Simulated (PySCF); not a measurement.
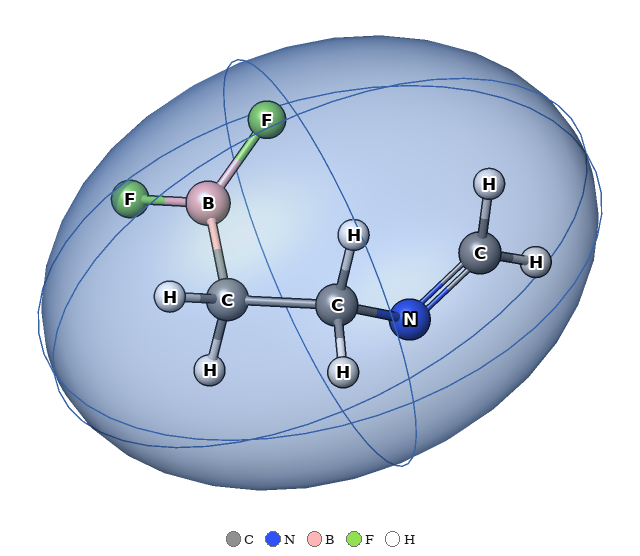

The ellipsoid shows the static dipole polarisability: its half-axes are proportional to the principal values. The geometry was computed by an optimisation with PBE0-D3(BJ)/def2-SVP. No frequency run is at hand to confirm it as a minimum. Computed with BHandHLYP/def2-SVPD (PySCF 2.14.0).

Question: How large and how anisotropic is the polarisability?

Answer: Principal values 49.7, 51.0, 67.8 bohr³; mean 56.2 bohr³ (8.32 Å³); anisotropy 17.5 bohr³, so the longest axis is 1.36 times the shortest.

Time and hardware: the TDDFT BHandHLYP/def2-SVPD run behind this (13 atoms in its input) needed 1.8 min (wall time) on one thread of Arm Neoverse V1, with a peak memory of 0.84 GiB. The host was shared with other jobs, which can slow a run.
